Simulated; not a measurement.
# Run report: GeSi3, single-point calculation

GeSi3 (4 atoms in the cell), computed with DFT, PBE, plane waves, PAW.

The structure was made by a generator, so it may or may not be a known phase. The run did not end well.

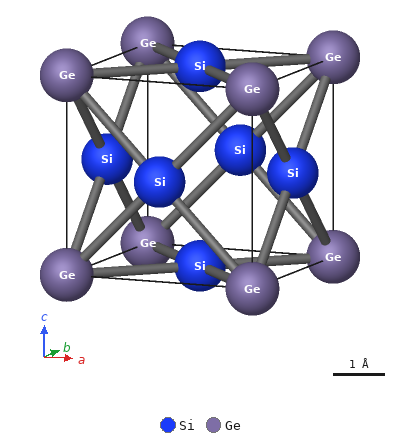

Figure 1. The structure (ball-and-stick view of the cell of the calculation, seen slightly off an axis).

The input
```yaml
crystal:
  lattice:
    - [4.0031844039, 0.0, 0.0]
    - [0.0, 4.0031844039, 0.0]
    - [0.0, 0.0, 4.0031844039]
  atoms:
    - { symbol: Si, position: [0.0, 0.5, 0.5] }
    - { symbol: Si, position: [0.5, 0.0, 0.5] }
    - { symbol: Si, position: [0.5, 0.5, 0.0] }
    - { symbol: Ge, position: [0.0, 0.0, 0.0] }
  symmetry: { detect: false }
basis:
  ecutwfc: 420
kpoints:
  mp_grid: { grid: [12, 12, 12] }
hamiltonian:
  xc: pbe
scf:
  occupations: { method: methfessel_paxton, width: 0.05 }
output:
  forces: true
  eigenvalues: true
  stress: true
```

Run on 1 thread of Arm Neoverse V1, 24 GiB of memory available, shared host.

Launch command:
```bash
dft run input.yaml --threads 1 --pin off --max-ram 2560MiB --backend cpu --events-out ev --progress --plain --runs-dir out
```

Output
```
Engine: dft, aarch64-unknown-linux-gnu
Pseudopotentials: kind: paw
Pseudopotential: Si, paw, valence charge 4, recommended cutoff 420 eV (normal), Si.paw
Pseudopotential: Ge, paw, valence charge 14, recommended cutoff 420 eV (normal), Ge.paw
Functional definition: PBE
  parameter kappa = 0.804
  parameter beta = 0.06672455060314922
  exchange = pbe_x(kappa = kappa, mu = beta*pi^2/3)
  correlation = pbe_c(beta = beta)
Crystal: 4 atoms, lattice volume = 64.153 Å³
Basis set: ecut = 420 eV, 1237 PW (Γ), exchange–correlation on 54×54×54 points (8 copies of the dense FFT grid, shifted against one another)
Bands: 17, of which v1, the nominal top of the filled ones, is band 13 counted from 1 (12 counted from 0)
Symmetry: 1 space group operations
k-points: 868 of 1728 (time reversal used)
Non-local potential: Si, projectors of the file, l = 0: 2, l = 1: 2, l = 2: 2
Non-local potential: Ge, projectors of the file, l = 0: 2, l = 1: 2, l = 2: 3, l = 3: 1
PAW form: soft (Blöchl's): semilocal exchange-correlation on the pseudo side does not see the compensation charge
PAW one-centre angular grid: Si, 110 points (default); XC on 64 Gauss nodes
PAW one-centre angular grid: Ge, 590 points (default); XC on 64 Gauss nodes
Initial density: superposition of atomic densities (neutral atoms: chi_scale 0, normalization atom), corrected by the library's trained network
Initial wavefunctions: pseudopotential atomic-orbital guess
Functional: x = pbe(κ = 0.804, μ = 0.2195149727645171), c = pbe(β = 0.06672455060314922)
```

What the run reported

```json
{"quantity": "outcome", "value": "stopped at the time limit"}
{"quantity": "space group (tolerance 0.01 Å)", "value": "Pm-3m (221)"}
{"quantity": "wall time", "value": "55 s"}
{"quantity": "peak memory", "value": "1.4 GiB"}
```

Settings chosen away from the usual ones: crystal.symmetry set to {"detect": false}; scf.occupations.method set to methfessel_paxton (from gaussian); scf.occupations.width set to 0.05 (from 0.1). The run was cut off by its time limit, so the output is incomplete.
